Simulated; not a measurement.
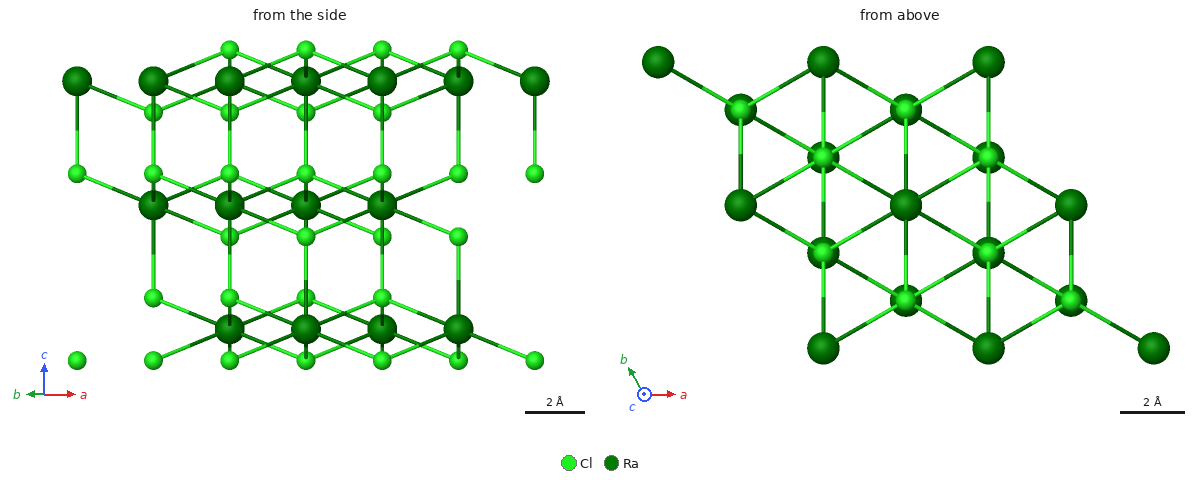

A ball-and-stick picture of a periodic slab, seen from the side and from above. The surface normal points up in side views; the vacuum is left out. 2×2 cells are drawn in the plane, with atoms at the edges repeated.

The cell holds 3 Ra, 6 Cl. The slab was cut from bulk RaCl2 (Fm-3m).

How is each face terminated?

Answer. The top face ends in Cl, the bottom face in Cl. The two faces are alike.

What is the thickness of the slab?

Answer. About 11 Å from the lowest to the highest atom.

How are the atomic planes stacked?

Answer. Nine planes: Cl / Ra / Cl / Cl / Ra / Cl / Cl / Ra / Cl.

On which plane does the slab lie?

Answer. (1 1 1).

Run with DFT PBEsol, scalar-relativistic, plane waves, PAW and these settings: E_cut = 600 eV, k-mesh 6×6×1, Gaussian smearing of 0.05 eV, no spin polarisation.

Place the band edges on the vacuum scale of the top face.

Answer. The valence edge lies 7.05 eV below it (ionisation potential) and the conduction edge 1.95 eV (electron affinity). These are Kohn-Sham band edges, only estimates of the true removal and addition energies, and on cut faces they can belong to dangling-bond states in place of the bulk bands.

Provenance: a structure type filled with these elements by a generator (whether the compound takes this form wasn't checked); a slab was cut from it. The atoms were relaxed in a fixed cell with the program, DFT PBEsol, scalar-relativistic, plane waves, PAW.

The PBEsol relaxation behind this (9 atoms in its input) took 1.7 min on 2 threads of Arm Neoverse V1, with a peak memory of 2.1 GiB. The command was `dft run input.yaml --threads 2 --pin off --max-ram 4096MiB --backend cpu --events-out ev --progress --plain --runs-dir out`. The host was shared, so the time is rough. The program was a development build.
